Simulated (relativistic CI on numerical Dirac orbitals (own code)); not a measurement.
Run report: Re⁷⁺, relativistic CI calculation

Re⁷⁺. Computed at this level: Dirac-Coulomb-Breit CI, KLI orbitals optimised for each configuration, model QED (radiative potential, 1s self-energy scaled to tabulated hydrogen-like ionisation energies), valence Slater integrals scaled by 0.8, multiplet model of core-to-valence dipole absorption in a parametric crystal field (relativistic CI on numerical Dirac orbitals, in-house).

### Input file
```
atom Re  Z=75  charge=7  electrons=68
nucleus A=187  rms_radius_fm=5.3698
hamiltonian dirac-coulomb  breit=on  qed=on  c_scale=1
orbitals kli  potential=per-configuration
slater_scale 0.8
correlation none
mixing on
configurations
  [Xe] 4f14
  [Xe] 4f13 5d
end
absorption N6,7 T=10 lorentz=0.18 gauss=0.3
crystal_field D4h 10Dq=25850 Ds=430 Dt=-80
```

The program writes its results to a structured record and prints no log; tables and figures of this report are taken from that record.

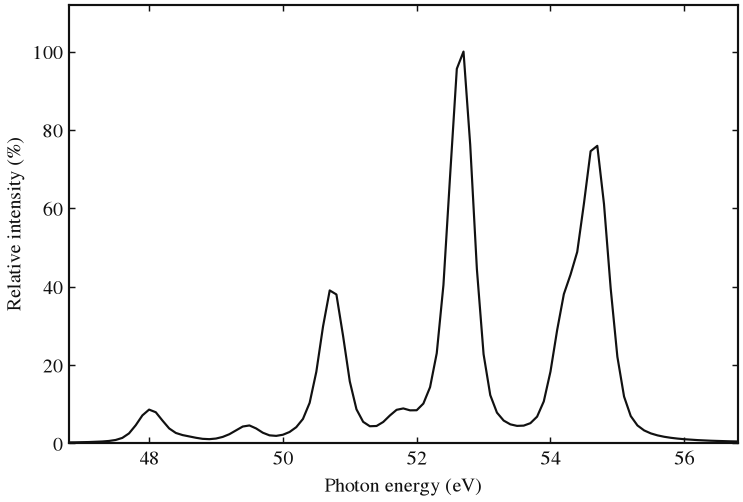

**Figure 1.** N₆,₇ X-ray absorption of Re⁷⁺, [Xe] 4f¹⁴, in a field of D4h symmetry with 10Dq = 25,850, Ds = 430, Dt = −80 cm⁻¹. Multiplet model: relativistic Dirac–Coulomb–Breit theory, one configuration a step, Slater integrals scaled by 0.8, 10 K, Voigt broadening (Lorentzian 0.18 eV, Gaussian 0.3 eV full widths), computed with a radial Dirac CI code. The main maxima lie at 48.0 eV (9), 50.7 eV (39), 52.7 eV (100) and 54.7 eV (76), heights in % of the largest; the centroid is at 52.9 eV. The ground state has S = 0.00.

### Summary

| quantity | value |
| --- | --- |
| outcome | converged |
| hardware | 1 CPU thread, shared host |

### Remarks

To bear in mind: free-ion energies, so absolute edge positions are off by a few eV from solids.
